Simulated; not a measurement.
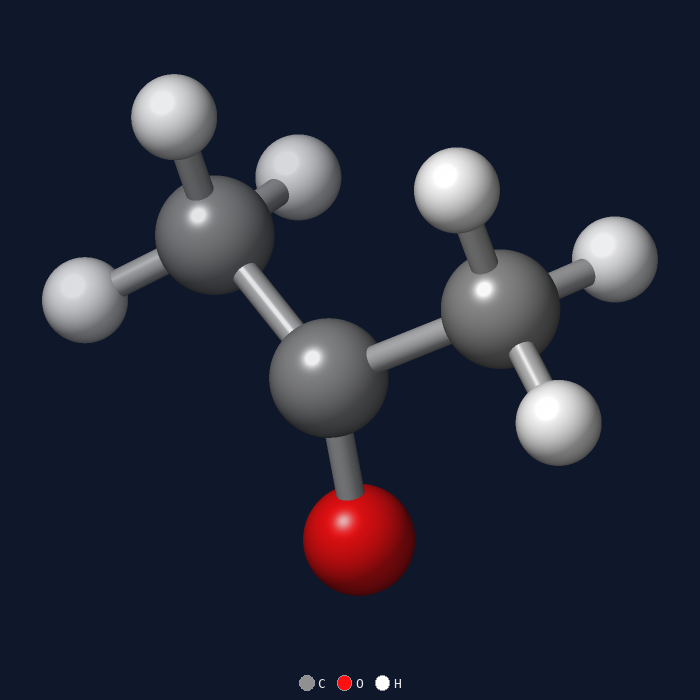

Starting geometry of the run.

The calculation was set up as follows.

```yaml
crystal:
  periodic: [false, false, false]
  atoms:
    - {symbol: C, position_ang: [-0.988950, 0.733272, -0.430296]}
    - {symbol: C, position_ang: [0.049790, -0.350349, -0.526733]}
    - {symbol: C, position_ang: [1.082804, -0.462421, 0.560852]}
    - {symbol: O, position_ang: [-0.442688, -1.512785, -0.899650]}
    - {symbol: H, position_ang: [-1.590612, 0.781291, -1.338946]}
    - {symbol: H, position_ang: [-1.665797, 0.568895, 0.421008]}
    - {symbol: H, position_ang: [-0.483895, 1.690927, -0.295069]}
    - {symbol: H, position_ang: [1.566333, 0.507720, 0.685339]}
    - {symbol: H, position_ang: [1.843398, -1.201052, 0.304205]}
    - {symbol: H, position_ang: [0.629608, -0.755499, 1.519279]}
basis:
  gaussian: {orbitals: "6-31G*"}
magnetization: {spin_polarized: true, initial_magnetization: 2}
hamiltonian: {xc: {name: PBE}, dispersion: d4}
md: {timestep: 0.5 fs, n_steps: 20, ensemble: nvt_nose_hoover, temperature: 1500, initial_velocities: maxwell_boltzmann, seed: 371}
```

Command:

```sh
dft run in.yaml --threads 4 --pin off --events-out ev --progress --plain --max-ram 10444MiB
```

What the program printed (its end):

```
mean field -5245.08397477 eV, -192.7532808272 hartree, gradient 2.5e-5 eV, S^2 2.003523; 3 other end points of the search recorded, 0 dependent functions left out
the calculation of the forces begins
reference -5245.08399428 eV, -192.7532815441 hartree; 17, 15 occupied and 55, 57 virtual orbitals, 900 factors
md step    20: t =    10.00 fs  T =   657.5 K  F+E_penalty+E_count = -5245.22508452 eV  E_kin = 0.679894 eV  conserved = -5244.54792709 eV  (41 SCF iters, 3 dispersion substeps)
Total energy: -5245.22510403 eV, -192.7584672318 hartree
Atom 0 at    -1.028230     0.826159    -0.428001 Å, force     0.710444    -1.964599     0.058984 eV/Å
Atom 1 at     0.009901    -0.368159    -0.436419 Å, force    -1.146969    -0.824720    -0.996951 eV/Å
Atom 2 at     1.122348    -0.462977     0.541475 Å, force    -3.630769    -4.962700     1.969276 eV/Å
Atom 3 at    -0.421768    -1.583814    -0.951394 Å, force     0.417398     2.051111     0.939159 eV/Å
Atom 4 at    -1.574798     0.725456    -1.360989 Å, force    -0.496829     0.142179    -0.369138 eV/Å
Atom 5 at    -1.753432     0.893884     0.424381 Å, force     0.421107    -0.217381    -0.175853 eV/Å
Atom 6 at    -0.410710     1.706757    -0.495417 Å, force     0.302766     0.831929     0.144752 eV/Å
Atom 7 at     1.512435     0.401341     0.768310 Å, force     1.957414     5.709644     1.092019 eV/Å
Atom 8 at     1.972334    -1.047636     0.246796 Å, force     0.381259    -1.148369    -0.345621 eV/Å
Atom 9 at     0.693321    -0.848124     1.661408 Å, force     1.084179     0.382905    -2.316627 eV/Å
Dipole moment:     0.067870     0.343374     0.155105 e Å
```

Self-consistency was reached.

The spin state was imposed, and no run here compares it with a lower spin, which may lie lower.

Timing: the run behind this (10 atoms in its input) took 31 s (wall time) on 4 threads of Intel Xeon Platinum 8259CL. The host was shared, and the program was a development build.
